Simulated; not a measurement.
# Geometry relaxation of Ti3N3Cl (part 3 of 3)

Ti3N3Cl (slab, 7 atoms in the cell); DFT PBE, scalar-relativistic, plane waves, PAW, PAW set soft_1, no spin polarisation; cutoff 420 eV, 9×9×1 k-mesh, Gaussian smearing of 0.1 eV. The structure derives from an entry of the Crystallography Open Database. The input holds or restrains some coordinates.

Geometry of the input (Å; fractional positions):
```
3.0029  0.0000  0.0000
0.0000  3.0029  0.0000
0.0000  0.0000  19.7585
Ti 0.5000  0.5000  0.2024
N  0.0000  0.0000  0.2024
Ti 0.0000  0.0000  0.3072
N  0.5000  0.5000  0.3056
Ti 0.5000  0.5000  0.4077
N  0.0000  0.0000  0.4180
Cl 0.0000  0.0000  0.5060
```

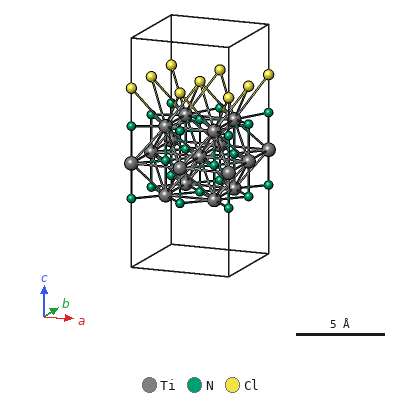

Figure 1. The geometry at step 4 of the log (ball-and-stick view of the 2 × 2 repeat of the cell, with the vacuum cut short, seen slightly off an axis).

### Output, continued
```
SCF iter   1: F=—  HF=-9738.980247 eV  |F-HF|=—  |Δ(HF+E_count)|=         —  Δρ=5.20e-3  dr2=1.01e-1  ethr=1.05e-3  p=-0.264 e·Å  D=-2.68e-1 V/Å  ΔV_dip=5.30 eV  dr2_dipole=5.24e-2  V_vac-E_F(+/−)=7.53/2.22 eV  ⟨swp⟩=2.7  Hψ=1003  notcnv=0  defer=14
efield: sawtooth ramp at fractional position 0.8342 (handed on by an earlier solve), width 0.0400; the density the first Hamiltonian is built on has a dipole p = -0.264 e·Å; the dipole correction subtracts the counter field D = -2.68e-1 V/Å, which shifts the + side's vacuum level by +5.30 eV against the − side's; the planar-averaged density in the ramp window peaks in size at 5.5e-6 e/Å³
preconditioner: auto → LDOS  [insulator: Δε(μ)=0.111 eV  Ē_g=7.567 eV  σ=0.100 eV  W_gap=0.53  n_scr=34 (ndim 8)  ℏωp=16.2 eV  f_vac=0.473  D(μ)=4.49/eV (n_scr^D=24)  ε∞_Penn≈5.6  β→1.0]
SCF iter   2: F=—  HF=-9738.974895 eV  |F-HF|=—  |Δ(HF+E_count)|=   5.35e-3  Δρ=1.69e-3  dr2=6.12e-3  ethr=1.75e-4  p=-0.265 e·Å  D=-2.69e-1 V/Å  ΔV_dip=5.32 eV  dr2_dipole=2.31e-7  V_vac-E_F(+/−)=7.57/2.25 eV  ⟨swp⟩=2.5  Hψ=887  notcnv=0  defer=15
SCF iter   3: F=—  HF=-9738.973999 eV  |F-HF|=—  |Δ(HF+E_count)|=   8.97e-4  Δρ=1.04e-3  dr2=3.02e-3  ethr=1.05e-5  p=-0.269 e·Å  D=-2.73e-1 V/Å  ΔV_dip=5.39 eV  dr2_dipole=1.39e-4  V_vac-E_F(+/−)=7.65/2.26 eV  ⟨swp⟩=3.8  Hψ=841  notcnv=0  defer=15
SCF iter   4: F=—  HF=-9738.973358 eV  |F-HF|=—  |Δ(HF+E_count)|=   6.41e-4  Δρ=3.59e-4  dr2=3.06e-4  ethr=5.20e-6  p=-0.267 e·Å  D=-2.71e-1 V/Å  ΔV_dip=5.35 eV  dr2_dipole=1.10e-5  V_vac-E_F(+/−)=7.61/2.26 eV  ⟨swp⟩=2.6  Hψ=747  notcnv=0  defer=15
SCF iter   5: F=—  HF=-9738.973276 eV  |F-HF|=—  |Δ(HF+E_count)|=   8.11e-5  Δρ=1.08e-4  dr2=2.55e-5  ethr=5.28e-7  p=-0.266 e·Å  D=-2.70e-1 V/Å  ΔV_dip=5.34 eV  dr2_dipole=7.99e-8  V_vac-E_F(+/−)=7.60/2.26 eV  ⟨swp⟩=3.0  Hψ=802  notcnv=0  defer=15
SCF iter   6: F=-9738.973272 eV  HF=-9738.973273 eV  |F-HF|=3.15e-7  |Δ(HF+E_count)|=   3.62e-6  Δρ=2.01e-5  dr2=1.24e-6  ethr=3.06e-8  p=-0.266 e·Å  D=-2.70e-1 V/Å  ΔV_dip=5.33 eV  dr2_dipole=9.71e-8  V_vac-E_F(+/−)=7.60/2.27 eV  ⟨swp⟩=12.7  Hψ=2710  notcnv=0
SCF 8 converged in 6 iterations: F = -9738.973272 eV  dr2 = 1.24e-6
relax step   8: F+E_penalty+E_count = -9738.97327250 eV  Δ(F+E_penalty+E_count) = -3.409e-2 eV  max|allowed force component| = 7.613e-2 eV/Å  Δτ_max = 0.1934 Å  (6 SCF iters, dr2 threshold 1.78e-5 eV, accepted)
SCF iter   1: F=—  HF=-9738.978888 eV  |F-HF|=—  |Δ(HF+E_count)|=         —  Δρ=2.67e-3  dr2=2.12e-2  ethr=3.97e-4  p=-0.266 e·Å  D=-2.70e-1 V/Å  ΔV_dip=5.33 eV  dr2_dipole=1.06e-2  V_vac-E_F(+/−)=7.59/2.25 eV  ⟨swp⟩=2.1  Hψ=889  notcnv=0  defer=9
efield: sawtooth ramp at fractional position 0.8342 (handed on by an earlier solve), width 0.0400; the density the first Hamiltonian is built on has a dipole p = -0.266 e·Å; the dipole correction subtracts the counter field D = -2.70e-1 V/Å, which shifts the + side's vacuum level by +5.33 eV against the − side's; the planar-averaged density in the ramp window peaks in size at 6.3e-6 e/Å³
preconditioner: auto → LDOS  [metal: Δε(μ)=0.103 eV  Ē_g=7.561 eV  σ=0.100 eV  W_gap=0.50  n_scr=34 (ndim 8)  ℏωp=16.2 eV  f_vac=0.469  D(μ)=4.49/eV (n_scr^D=24)  β→1.0]
SCF iter   2: F=—  HF=-9738.977465 eV  |F-HF|=—  |Δ(HF+E_count)|=   1.42e-3  Δρ=9.47e-4  dr2=2.02e-3  ethr=3.65e-5  p=-0.265 e·Å  D=-2.69e-1 V/Å  ΔV_dip=5.32 eV  dr2_dipole=6.58e-5  V_vac-E_F(+/−)=7.59/2.27 eV  ⟨swp⟩=3.0  Hψ=901  notcnv=0  defer=9
SCF iter   3: F=—  HF=-9738.976922 eV  |F-HF|=—  |Δ(HF+E_count)|=   5.43e-4  Δρ=3.69e-4  dr2=4.36e-4  ethr=3.48e-6  p=-0.267 e·Å  D=-2.72e-1 V/Å  ΔV_dip=5.37 eV  dr2_dipole=8.80e-5  V_vac-E_F(+/−)=7.64/2.27 eV  ⟨swp⟩=3.0  Hψ=808  notcnv=0  defer=9
SCF iter   4: F=—  HF=-9738.976828 eV  |F-HF|=—  |Δ(HF+E_count)|=   9.40e-5  Δρ=8.42e-5  dr2=1.88e-5  ethr=7.52e-7  p=-0.266 e·Å  D=-2.71e-1 V/Å  ΔV_dip=5.35 eV  dr2_dipole=5.41e-6  V_vac-E_F(+/−)=7.62/2.27 eV  ⟨swp⟩=3.0  Hψ=786  notcnv=0  defer=9
SCF iter   5: F=—  HF=-9738.976972 eV  |F-HF|=—  |Δ(HF+E_count)|=   1.44e-4  Δρ=2.62e-5  dr2=1.52e-6  ethr=3.24e-8  p=-0.266 e·Å  D=-2.70e-1 V/Å  ΔV_dip=5.34 eV  dr2_dipole=2.80e-8  V_vac-E_F(+/−)=7.62/2.27 eV  ⟨swp⟩=3.0  Hψ=821  notcnv=0  defer=9
SCF iter   6: F=—  HF=-9738.976972 eV  |F-HF|=—  |Δ(HF+E_count)|=   4.25e-8  Δρ=6.24e-6  dr2=2.02e-7  ethr=2.62e-9  p=-0.266 e·Å  D=-2.70e-1 V/Å  ΔV_dip=5.34 eV  dr2_dipole=3.06e-8  V_vac-E_F(+/−)=7.62/2.28 eV  ⟨swp⟩=2.9  Hψ=932  notcnv=0  defer=9
SCF iter   7: F=-9738.976972 eV  HF=-9738.976972 eV  |F-HF|=5.51e-8  |Δ(HF+E_count)|=   3.35e-8  Δρ=4.60e-6  dr2=6.20e-8  ethr=1.72e-10  p=-0.266 e·Å  D=-2.70e-1 V/Å  ΔV_dip=5.34 eV  dr2_dipole=1.03e-8  V_vac-E_F(+/−)=7.62/2.28 eV  ⟨swp⟩=11.3  Hψ=2629  notcnv=0
SCF 9 converged in 7 iterations: F = -9738.976972 eV  dr2 = 6.20e-8
relax step   9: F+E_penalty+E_count = -9738.97697219 eV  Δ(F+E_penalty+E_count) = -3.700e-3 eV  max|allowed force component| = 7.477e-3 eV/Å  Δτ_max = 0.0923 Å  (7 SCF iters, accepted)
SCF converged after 7 iterations
Free energy (F): -9738.976972 eV
Harris-Foulkes:  -9738.976972 eV  (|F-HF|=5.51e-8)
Internal energy: -9738.954501 eV  (E = F + TS)
E sigma→0 (E₀):  -9738.965737 eV
Entropy (-TS):   -0.022471 eV (-3.210 meV/atom)
Fermi energy:    3.279871 eV
Dipole field:    D = -0.270054 V/Å  (p = -0.265896 e·Å, saw-weighted, corrected)
Work function:   Φ+ = 7.6142 eV   Φ− = 2.2783 eV
Levels:          The Fermi level and band energies are counted from a zero that moves with the ramp; work functions are not
--- Per-component energies (eV) ---
  E_band       = -984.994009
  E_kinetic    = 1373.752074
  E_local      = -42785.184330  (includes V_loc(G=0)·N_el)
  E_nonlocal   = 315.425731
  E_hartree    = 20736.781890
  E_xc         = -634.372382
  E_vxc        = -779.157510  (∫ρ·V_xc dr)
  E_paw        = -4165.801978  (= ΣΔE_a)
  E_vpaw       = -578.804684  (= ΣTr[D̂ρ^β])
  E_aug_tail   = 0.002419  (compensation charges beyond the density's cutoff)
  E_efield     = 0.035903  (sawtooth field / dipole correction)
  E_vefield    = -4.612741  (∫n·V_field dr)
  E_ewald      = 15420.406172
  E_smearing   = -0.022471  (= −TS)
  E_closure    = 0.000000  (closes the sum)
  Σ components = -9738.976972   (vs F -9738.976972, Δ=0.00e0)
--- Forces (eV/Å), atoms counted from 1 ---
  atom   1  Ti    -0.00000000     0.00000000     1.83287958
  atom   2  N     -0.00000000     0.00000000    -1.79428099
  atom   3  Ti     0.00000000     0.00000000    -0.01858557
  atom   4  N     -0.00000000     0.00000000    -0.07845636
  atom   5  Ti    -0.00000000     0.00000000     1.29656287
  atom   6  N      0.00000000     0.00000000    -1.24563939
  atom   7  Cl     0.00000000     0.00000000     0.00747694
  max |Σ_I F_I| component: 4.29e-5 eV/Å
--- Band table (eV; the first three rows and the last of 15) ---
  k-point 0: bands = ["-54.6696", "-54.5412", "-54.2925", "-31.1544", "-30.9818", "-30.7618", "-30.7618", "-30.6445", "-30.6445", "-30.4982", "-30.4683", "-30.4683", "-13.4794", "-12.2557", "-11.8293", "-11.0001", "-2.6438", "-1.4609", "-0.4009", "-0.2725", "-0.2725", "0.4762", "0.8026", "0.8026", "1.4482", "1.4482", "1.4492", "1.5406", "2.5585", "3.3109", "3.3151", "3.3151", "3.5146", "3.5146", "3.9855", "4.4607"]
  k-point 1: bands = ["-54.6655", "-54.5367", "-54.2901", "-31.1499", "-30.9897", "-30.8005", "-30.7545", "-30.6971", "-30.6370", "-30.5041", "-30.4773", "-30.4675", "-13.3346", "-12.1339", "-11.7037", "-10.9181", "-2.6793", "-1.6827", "-0.9524", "-0.6324", "-0.4643", "-0.0547", "0.3151", "0.3804", "0.8881", "1.4749", "1.5333", "2.2838", "2.9025", "3.0285", "3.3193", "3.3241", "3.5472", "3.5575", "4.4030", "4.8512"]
  k-point 2: bands = ["-54.6550", "-54.5252", "-54.2839", "-31.1471", "-31.0150", "-30.8958", "-30.7979", "-30.7361", "-30.6169", "-30.5786", "-30.4663", "-30.4583", "-12.9432", "-11.8141", "-11.3660", "-10.6983", "-2.8547", "-2.6596", "-1.3578", "-1.3529", "-1.2618", "-0.8185", "-0.5569", "-0.4916", "-0.0219", "1.5775", "1.6966", "2.6232", "3.2076", "3.4548", "3.5053", "3.6823", "3.7560", "4.0624", "4.6141", "4.9547"]
  k-point 14: bands = ["-54.6059", "-54.4740", "-54.2416", "-31.0705", "-31.0412", "-31.0304", "-30.9235", "-30.9115", "-30.8725", "-30.6802", "-30.6788", "-30.5212", "-12.5214", "-11.6674", "-11.0715", "-9.5397", "-2.7267", "-2.5658", "-1.9172", "-1.3189", "-1.2822", "-0.7068", "-0.4035", "-0.3434", "0.5686", "0.6437", "0.6864", "1.3804", "1.7917", "2.7477", "3.8264", "3.8396", "4.6573", "5.5739", "5.6485", "5.6635"]
--- Relaxed structure (9 steps of the walk, 9 accepted, 0 SCFs on fresh bases) ---
  F+E_penalty+E_count = -9738.97697219 eV   max|allowed force component| = 7.477e-3 eV/Å
  atoms:
    - { symbol: Ti, position: [0.5, 0.5, 0.2024445744] }
    - { symbol: N, position: [0.0, 0.0, 0.2024445744] }
    - { symbol: Ti, position: [0.0, 0.0, 0.3072496199] }
    - { symbol: N, position: [0.5, 0.5, 0.3055678841] }
    - { symbol: Ti, position: [0.5, 0.5, 0.407677639] }
    - { symbol: N, position: [0.0, 0.0, 0.41797184849999997] }
    - { symbol: Cl, position: [0.0, 0.0, 0.5756562408932443] }
```

### Trajectory as extended XYZ (Å, eV, eV/Å), 9 frames, from step=1 to step=9
```
7
Lattice="3.0029 0.0000 0.0000 0.0000 3.0029 0.0000 0.0000 0.0000 19.7585" Properties=species:S:1:pos:R:3:forces:R:3 step=1 energy=-9737.25081
Ti    1.5014    1.5014    4.0000    0.0000   0.0000   1.3907
N     0.0000    0.0000    4.0000    0.0000   0.0000  -0.9920
Ti    0.0000    0.0000    6.0708    0.0000   0.0000  -1.3566
N     1.5014    1.5014    6.0376    0.0000   0.0000  -0.2524
Ti    1.5014    1.5014    8.0551    0.0000   0.0000  -1.3106
N     0.0000    0.0000    8.2585    0.0000   0.0000  -2.4850
Cl    0.0000    0.0000    9.9985    0.0000   0.0000   5.0059
7
Lattice="3.0029 0.0000 0.0000 0.0000 3.0029 0.0000 0.0000 0.0000 19.7585" Properties=species:S:1:pos:R:3:forces:R:3 step=2 energy=-9737.64827
Ti    1.5014    1.5014    4.0000    0.0000   0.0000   1.3696
N     0.0000    0.0000    4.0000    0.0000   0.0000  -1.0016
Ti    0.0000    0.0000    6.0708    0.0000   0.0000  -1.2685
N     1.5014    1.5014    6.0376    0.0000   0.0000  -0.3115
Ti    1.5014    1.5014    8.0551    0.0000   0.0000  -0.5669
N     0.0000    0.0000    8.2585    0.0000   0.0000  -2.0898
Cl    0.0000    0.0000   10.0884    0.0000   0.0000   3.8668
7
Lattice="3.0029 0.0000 0.0000 0.0000 3.0029 0.0000 0.0000 0.0000 19.7585" Properties=species:S:1:pos:R:3:forces:R:3 step=3 energy=-9738.20912
Ti    1.5014    1.5014    4.0000    0.0000   0.0000   1.4085
N     0.0000    0.0000    4.0000    0.0000   0.0000  -1.1225
Ti    0.0000    0.0000    6.0708    0.0000   0.0000  -0.9342
N     1.5014    1.5014    6.0376    0.0000   0.0000  -0.3916
Ti    1.5014    1.5014    8.0551    0.0000   0.0000   0.8643
N     0.0000    0.0000    8.2585    0.0000   0.0000  -1.6869
Cl    0.0000    0.0000   10.2884    0.0000   0.0000   1.8627
7
Lattice="3.0029 0.0000 0.0000 0.0000 3.0029 0.0000 0.0000 0.0000 19.7585" Properties=species:S:1:pos:R:3:forces:R:3 step=4 energy=-9738.50580
Ti    1.5014    1.5014    4.0000    0.0000   0.0000   1.6101
N     0.0000    0.0000    4.0000    0.0000   0.0000  -1.4006
Ti    0.0000    0.0000    6.0708    0.0000   0.0000  -0.5702
N     1.5014    1.5014    6.0376    0.0000   0.0000  -0.3632
Ti    1.5014    1.5014    8.0551    0.0000   0.0000   1.3669
N     0.0000    0.0000    8.2585    0.0000   0.0000  -1.8572
Cl    0.0000    0.0000   10.4884    0.0000   0.0000   1.2134
7
Lattice="3.0029 0.0000 0.0000 0.0000 3.0029 0.0000 0.0000 0.0000 19.7585" Properties=species:S:1:pos:R:3:forces:R:3 step=5 energy=-9738.69371
Ti    1.5014    1.5014    4.0000    0.0000   0.0000   1.7316
N     0.0000    0.0000    4.0000    0.0000   0.0000  -1.6044
Ti    0.0000    0.0000    6.0708    0.0000   0.0000  -0.3249
N     1.5014    1.5014    6.0376    0.0000   0.0000  -0.2706
Ti    1.5014    1.5014    8.0551    0.0000   0.0000   1.5426
N     0.0000    0.0000    8.2585    0.0000   0.0000  -1.8720
Cl    0.0000    0.0000   10.6884    0.0000   0.0000   0.7966
7
Lattice="3.0029 0.0000 0.0000 0.0000 3.0029 0.0000 0.0000 0.0000 19.7585" Properties=species:S:1:pos:R:3:forces:R:3 step=6 energy=-9738.84597
Ti    1.5014    1.5014    4.0000    0.0000   0.0000   1.7756
N     0.0000    0.0000    4.0000    0.0000   0.0000  -1.7298
Ti    0.0000    0.0000    6.0708    0.0000   0.0000  -0.1660
N     1.5014    1.5014    6.0376    0.0000   0.0000  -0.1829
Ti    1.5014    1.5014    8.0551    0.0000   0.0000   1.5692
N     0.0000    0.0000    8.2585    0.0000   0.0000  -1.9214
Cl    0.0000    0.0000   10.8884    0.0000   0.0000   0.6554
7
Lattice="3.0029 0.0000 0.0000 0.0000 3.0029 0.0000 0.0000 0.0000 19.7585" Properties=species:S:1:pos:R:3:forces:R:3 step=7 energy=-9738.93918
Ti    1.5014    1.5014    4.0000    0.0000   0.0000   1.8162
N     0.0000    0.0000    4.0000    0.0000   0.0000  -1.7794
Ti    0.0000    0.0000    6.0708    0.0000   0.0000  -0.0781
N     1.5014    1.5014    6.0376    0.0000   0.0000  -0.1254
Ti    1.5014    1.5014    8.0551    0.0000   0.0000   1.4709
N     0.0000    0.0000    8.2585    0.0000   0.0000  -1.5999
Cl    0.0000    0.0000   11.0884    0.0000   0.0000   0.2955
7
Lattice="3.0029 0.0000 0.0000 0.0000 3.0029 0.0000 0.0000 0.0000 19.7585" Properties=species:S:1:pos:R:3:forces:R:3 step=8 energy=-9738.97327
Ti    1.5014    1.5014    4.0000    0.0000   0.0000   1.8293
N     0.0000    0.0000    4.0000    0.0000   0.0000  -1.7925
Ti    0.0000    0.0000    6.0708    0.0000   0.0000  -0.0325
N     1.5014    1.5014    6.0376    0.0000   0.0000  -0.0908
Ti    1.5014    1.5014    8.0551    0.0000   0.0000   1.3550
N     0.0000    0.0000    8.2585    0.0000   0.0000  -1.3446
Cl    0.0000    0.0000   11.2818    0.0000   0.0000   0.0761
7
Lattice="3.0029 0.0000 0.0000 0.0000 3.0029 0.0000 0.0000 0.0000 19.7585" Properties=species:S:1:pos:R:3:forces:R:3 step=9 energy=-9738.97697
Ti    1.5014    1.5014    4.0000    0.0000   0.0000   1.8329
N     0.0000    0.0000    4.0000    0.0000   0.0000  -1.7943
Ti    0.0000    0.0000    6.0708    0.0000   0.0000  -0.0186
N     1.5014    1.5014    6.0376    0.0000   0.0000  -0.0785
Ti    1.5014    1.5014    8.0551    0.0000   0.0000   1.2966
N     0.0000    0.0000    8.2585    0.0000   0.0000  -1.2456
Cl    0.0000    0.0000   11.3741    0.0000   0.0000   0.0075
```

### Key numbers

- outcome: converged under the restraints of the input
- electrons treated: 58
- free energy: −9738.9770 eV
- work function, top face: 7.61 eV
- work function, bottom face: 2.28 eV
- Fermi energy: 3.280 eV
- gap on the k-point mesh: none (metallic)
- final volume: 178.17 Å³
- work function (upper face): 7.61 eV
- largest force (length of the vector) at the end, held atoms and coordinates included: 1.833 eV/Å
- hardware: 2 threads of Arm Neoverse V2, 24 GiB of memory available, shared host
- wall time: 45 s (CPU time 89 s)
- peak memory: 0.44 GiB
